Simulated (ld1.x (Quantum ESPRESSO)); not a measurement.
**Ir: generating and testing a TM potential**

Do these settings give a usable potential? It is generated, then checked for transferability, scattering, ghosts and hardness.

Program: ld1.x (Quantum ESPRESSO) 7.5. Reference atom: LDA (PW92), scalar-relativistic, spherical and spin-unpolarised. All values are calculated.

**1. Settings**

The settings as typed:

| Item | Value |
| --- | --- |
| element | iridium (Ir, Z = 77) |
| type | norm-conserving Troullier–Martins (Kleinman–Bylander form) |
| frozen core | [Xe] 4f14 |
| valence charge | 9 |
| reference configuration | 5d7 6s0 6p0 (charge +2) |
| partial waves | 6s (bound, empty): rc 2.35 bohr; 6p (bound, empty): rc 2.15 bohr; 5d (bound): rc 1.35 bohr |
| local potential | all-electron potential smoothed inside 1.80 bohr (lloc = -1) |
| core correction | a·sin(br)/r model core inside 0.85 bohr |

The nodes and maxima of the atom's own shells, from an earlier all-electron run, set the scale for the radii.

All-electron outer shells of the reference configuration (LDA (PW92), scalar-relativistic, ld1.x):

```json
{"shell": "5p", "level (eV)": "-72.73", "outermost node (bohr)": "0.54", "outermost maximum (bohr)": "1.01"}
{"shell": "5d", "level (eV)": "-24.71", "outermost node (bohr)": "0.59", "outermost maximum (bohr)": "1.29"}
{"shell": "6s", "level (eV)": "-21.87", "outermost node (bohr)": "1.16", "outermost maximum (bohr)": "2.24"}
{"shell": "6p", "level (eV)": "-14.26", "outermost node (bohr)": "1.37", "outermost maximum (bohr)": "2.80"}
{"shell": "5f", "level (eV)": "-4.12", "outermost node (bohr)": "0.76", "outermost maximum (bohr)": "5.44"}
```

**2. Generation**

The input, Ir.in:

```
 &input
   title='Ir', zed=77., rel=1, dft='PW', iswitch=3,
   config='[Xe] 4f14 5d7 6s0 6p0',
   nld=3, rlderiv=2.55, eminld=-4.0, emaxld=5.0, deld=0.02
 /
 &inputp
   pseudotype=2, tm=.true., lloc=-1, rcloc=1.80,
   nlcc=.true., rcore=0.85,
   file_pseudopw='Ir.UPF', file_wfcaegen='ae.wfc', file_wfcncgen='nc.wfc', file_beta='beta', file_chi='chi'
 /
3
6S  1  0   0.00   0.00  2.35  2.35  0.0
6P  2  1   0.00   0.00  2.15  2.15  0.0
5D  3  2   7.00   0.00  1.35  1.35  0.0
 &test
   configts(1)='5d7 6s0 6p0'
 /
```

Command:

```sh
$ ld1.x < Ir.in > Ir.out
```

Output in Ir.out (without the banner and most projector matrices):

```text
     Program LD1 v.7.5
     --------------------------- All-electron run ----------------------------

     Ir
     scalar relativistic calculation

     atomic number is 77.00
     dft =PW   lsd =0 sic =0 latt =0  beta=0.20 tr2=1.0E-14
     Exchange-correlation= PW
                           (   1   4   0   0   0   0   0)
     mesh =1277 r(mesh) = 100.10249 a.u. xmin = -7.00 dx = 0.01250
     1 Ry =  13.60569312 eV, c = 137.03599908

     n l     nl                  e(Ry)          e(Ha)          e(eV)
     1 0     1S 1( 2.00)     -5592.8290     -2796.4145    -76094.3156
     2 0     2S 1( 2.00)      -979.5412      -489.7706    -13327.3374
     2 1     2P 1( 6.00)      -851.4077      -425.7038    -11583.9918
     3 0     3S 1( 2.00)      -230.0790      -115.0395     -3130.3846
     3 1     3P 1( 6.00)      -192.6213       -96.3106     -2620.7461
     4 0     4S 1( 2.00)       -50.0622       -25.0311      -681.1309
     4 1     4P 1( 6.00)       -37.7737       -18.8869      -513.9380
     3 2     3D 1(10.00)      -151.3392       -75.6696     -2059.0746
     5 0     5S 1( 2.00)        -8.5323        -4.2661      -116.0872
     5 1     5P 1( 6.00)        -5.3459        -2.6729       -72.7340
     4 2     4D 1(10.00)       -22.6857       -11.3429      -308.6550
     4 3     4F 1(14.00)        -5.9038        -2.9519       -80.3250
     5 2     5D 1( 7.00)        -1.8161        -0.9080       -24.7093
     6 0     6S 1( 0.00)        -1.6074        -0.8037       -21.8694
     6 1     6P 1( 0.00)        -1.0479        -0.5239       -14.2572

     final scf error:  5.8E-15 reached in  35 iterations

     Etot =  -35632.930001 Ry,  -17816.465000 Ha, -484810.710661 eV

     Ekin =   39615.712173 Ry,   19807.856086 Ha,  538999.222670 eV
     Encl =  -88349.701900 Ry,  -44174.850950 Ha,-1202058.931556 eV
     Eh   =   13772.123153 Ry,    6886.061576 Ha,  187379.281267 eV
     Exc  =    -671.063426 Ry,    -335.531713 Ha,   -9130.283041 eV

     normalization and overlap integrals

     s(1S/1S) =  1.000000  <r> =   0.0174  <r2> =    0.0004  r(max) =   0.0108
     s(2S/2S) =  1.000000  <r> =   0.0736  <r2> =    0.0064  r(max) =   0.0620
     s(2P/2P) =  1.000000  <r> =   0.0663  <r2> =    0.0054  r(max) =   0.0514
     s(3S/3S) =  1.000000  <r> =   0.1906  <r2> =    0.0415  r(max) =   0.1749
     s(3P/3P) =  1.000000  <r> =   0.1914  <r2> =    0.0425  r(max) =   0.1749
     s(4S/4S) =  1.000000  <r> =   0.4236  <r2> =    0.2025  r(max) =   0.3990
     s(4P/4P) =  1.000000  <r> =   0.4508  <r2> =    0.2311  r(max) =   0.4195
     s(3D/3D) =  1.000000  <r> =   0.1733  <r2> =    0.0352  r(max) =   0.1414
     s(5S/5S) =  1.000000  <r> =   0.9769  <r2> =    1.0715  r(max) =   0.8880
     s(5P/5P) =  1.000000  <r> =   1.1321  <r2> =    1.4506  r(max) =   1.0062
     s(4D/4D) =  1.000000  <r> =   0.4787  <r2> =    0.2651  r(max) =   0.4247
     s(4F/4F) =  1.000000  <r> =   0.5352  <r2> =    0.3511  r(max) =   0.3940
     s(5D/5D) =  1.000000  <r> =   1.6246  <r2> =    3.0909  r(max) =   1.2920
     s(6S/6S) =  1.000000  <r> =   2.5355  <r2> =    7.1998  r(max) =   2.2394
     s(6P/6P) =  1.000000  <r> =   3.1836  <r2> =   11.3792  r(max) =   2.8044

     ------------------------ End of All-electron run ------------------------

     --------------------- Generating NC pseudopotential ---------------------

      Generating local potential from pseudized AE potential:
      Matching radius rcloc =   1.8000

      Local pseudo, rcloc= 1.788 Estimated cut-off energy=     7.44 Ry

      Computing core charge for nlcc:

       r > 0.86 : true rho core
       r < 0.86 : rho core = a sin(br)/r    a=  34.93  b=   2.83

      Integrated core pseudo-charge :  18.73

      Wfc   6S  rcut= 2.354  Using Troullier-Martins method

      Wfc   6P  rcut= 2.130  Using Troullier-Martins method

      Wfc   5D  rcut= 1.358  Using Troullier-Martins method

     ------------------- End of pseudopotential generation -------------------

     [... the all-electron block is printed once more ...]


     Computing logarithmic derivative in   2.55350
     Computing logarithmic derivative in   2.55350
     Computing the partial wave expansion
     R is outside the sphere for l=    0 j= 0.00
     R is outside the sphere for l=    1 j= 0.00
     R is outside the sphere for l=    2 j= 0.00

     ---------------------- Testing the pseudopotential ----------------------

     Ir
     scalar relativistic calculation

     atomic number is 77.00   valence charge is  9.00
     dft =PW   lsd =0 sic =0 latt =0  beta=0.20 tr2=1.0E-14
     mesh =1277 r(mesh) = 100.10249 xmin = -7.00 dx = 0.01250

     n l     nl             e AE (Ry)        e PS (Ry)    De AE-PS (Ry)
     3 2     5D   1( 7.00)       -1.81610       -1.81608       -0.00002
     1 0     6S   1( 0.00)       -1.60737       -1.60737        0.00000
     2 1     6P   1( 0.00)       -1.04789       -1.04788       -0.00001

     eps = 8.8E-16  iter =  4

     Etot =  -35632.930001 Ry,  -17816.465000 Ha, -484810.710661 eV
     Etotps =   -78.272542 Ry,     -39.136271 Ha,   -1064.952185 eV

     Ekin =      32.116281 Ry,      16.058141 Ha,     436.964265 eV
     Encl =     -85.764615 Ry,     -42.882308 Ha,   -1166.887033 eV
     Ehrt =      27.219684 Ry,      13.609842 Ha,     370.342673 eV
     Ecxc =     -49.086892 Ry,     -24.543446 Ha,    -667.861187 eV
     (Ecc =     -39.179491 Ry,     -19.589746 Ha,    -533.064134 eV)
     Epseu=      -2.757001 Ry,      -1.378500 Ha,     -37.510903 eV

     ---------------------- End of pseudopotential test ----------------------
```

It took 3.5 s on 1 thread of Intel Xeon Platinum 8375C at 2.90GHz, shared host. This counts the later configuration tests of the new file too.

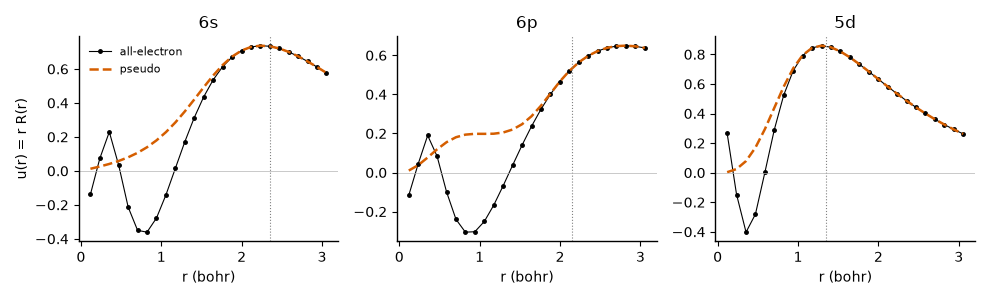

Bound waves of the atom and their pseudo partners (6s, 6p, 5d), with the matching radii dotted. The curves join 26 sampled radii, too few to resolve the innermost nodes.

(Continued in part 2 of 2.)
